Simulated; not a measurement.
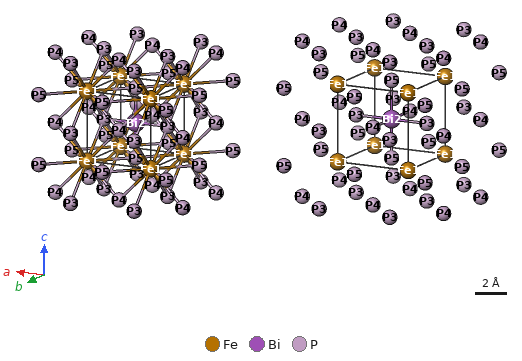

Two geometries of solid FeBiP$_{3}$ (a generated structure, set up in Pm-3m) (coarse preliminary run), drawn at one scale. One is the start of a relaxation, the other its converged end. The picture is a ball-and-stick view of the cell of the calculation, seen from a free direction.

Theory: DFT PBE, scalar-relativistic, plane waves, PAW. Settings: plane-wave cutoff 420 eV; k-point mesh 4 × 4 × 4; occupations gaussian; smearing width 0.1 eV; collinear spin; cell and atoms relaxed; force threshold 0.04 eV/Å; at most 70 steps.

Q: Which geometry has the lower energy?

A: The right one is the relaxed one. Over 4 accepted moves (6 points after the start) the energy falls by 487 meV per atom. All forces vanish by symmetry, so only the cell relaxes. Pressure: 28.66 GPa at the start and 0.11 GPa at the end. At 2 points the geometry stayed and the basis and grid were re-selected for the new cell (energy shift of 10.9 meV per atom at most each time). No atom moves by more than 0.005 Å relative to the cell. Cell: a = b = c 4.641 → 5.146 Å (+10.9 %). Volume +36.3 %. Near-neighbour distances that change, for instance: Fe1–P3 3.282 → 3.639 Å, Bi2–P3 2.321 → 2.573 Å. The space group stays Pm-3m (No. 221). The run may lie on a higher electronic state than the lowest, so the end point isn't shown to be the ground-state structure. The run took 56 s on 1 thread of Arm Neoverse V1, on a shared host, peak memory 0.44 GiB.
